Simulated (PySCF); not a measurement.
# Run report: Tl⁺, atomic calculation

Tl⁺, configuration 1s2 2s2 2p6 3s2 3p6 3d10 4s2 4p6 4d10 4f14 5s2 5p6 5d10 6s1 7s1, multiplicity 3. Computed at this level: unrestricted r2SCANh, def2-QZVPPD with ECP60, scalar-relativistic core potential (PySCF).

### The input
```python
from pyscf import gto, scf, dft, mp, cc
mol = gto.M(atom="Tl 0 0 0", charge=1, spin=2, symmetry="D2h",
            basis="def2-QZVPPD",
            ecp="def2-QZVPPD")
mf = dft.UKS(mol, xc="HYB_MGGA_XC_R2SCANH")
mf.irrep_nelec = {'Ag': (5, 3), 'B1g': (1, 1), 'B2g': (1, 1), 'B3g': (1, 1), 'B1u': (1, 1), 'B2u': (1, 1), 'B3u': (1, 1)}
mf.kernel()
```

The script is an equivalent of what the driver set up; the driver started from orbitals of its own, so the log can be shorter than this script's would be, and it computed the properties (radii, ⟨L²⟩, response) afterwards. It held the occupations shell by shell, which the script's counts by irreducible representation don't always enforce.

### Log (extracts)
```
damping factor = 0
level_shift factor = 0
DIIS = <class 'pyscf.scf.diis.CDIIS'>
diis_start_cycle = 1
diis_space = 10
diis_damp = 0
SCF conv_tol = 1e-09
SCF conv_tol_grad = None
number electrons alpha = 11  beta = 9
XC functionals = HYB_MGGA_XC_R2SCANH
    M. Bursch, H. Neugebauer, S. Ehlert, and S. Grimme.,  J. Chem. Phys. 156, 134105 (2022)
cycle= 1 E= -171.881983613923  delta_E= -0.00621  |g|= 0.00807  |ddm|= 0.868
cycle= 2 E= -171.88206425973  delta_E= -8.06e-05  |g|= 0.00414  |ddm|= 0.164
cycle= 3 E= -171.8820727298  delta_E= -8.47e-06  |g|= 0.00112  |ddm|= 0.0365
cycle= 4 E= -171.882074334035  delta_E= -1.6e-06  |g|= 9.64e-05  |ddm|= 0.0289
cycle= 5 E= -171.882074352315  delta_E= -1.83e-08  |g|= 3.41e-06  |ddm|= 0.00403
cycle= 6 E= -171.882074352341  delta_E= -2.61e-11  |g|= 1.75e-07  |ddm|= 0.000215
converged SCF energy = -171.882074352341  <S^2> = 2.0015259  2S+1 = 3.0010171
```

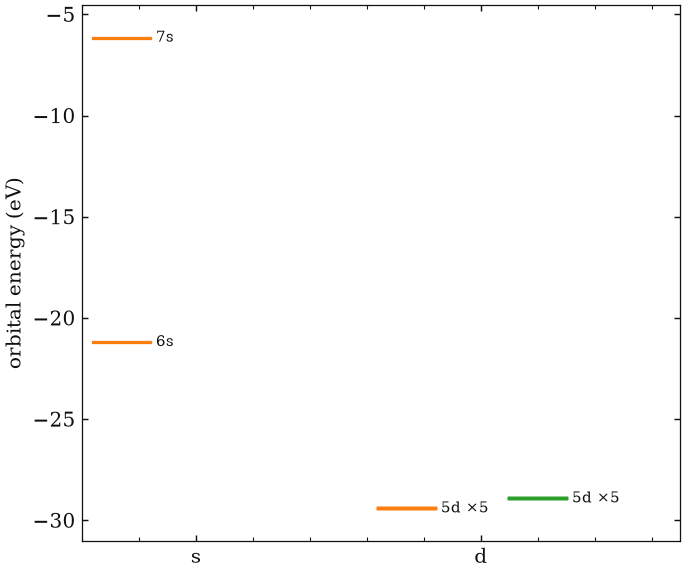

Orbital energies of the mean field, from the top down to −29.4 eV, by angular momentum, α spin at the left of each column and β at the right; ×n counts the orbitals under one label. Empty levels that the record names by l alone aren't drawn. The highest filled orbital is 7s α at −6.16 eV, the lowest empty one s β at −18.6 eV.

### Summary

| quantity | value |
| --- | --- |
| outcome | converged |
| total energy (valence electrons, under a core potential) | −171.882074 hartree |
| ⟨S²⟩ | 2.002 |
| SCF iterations | 6 |
| hardware | 1 CPU thread, shared host |
| CPU time | 6.8 s (integrals apart) |

### Notes

The driver held the occupations shell by shell, and empty p levels lie below the filled 7s. This is not the ground configuration of the species.
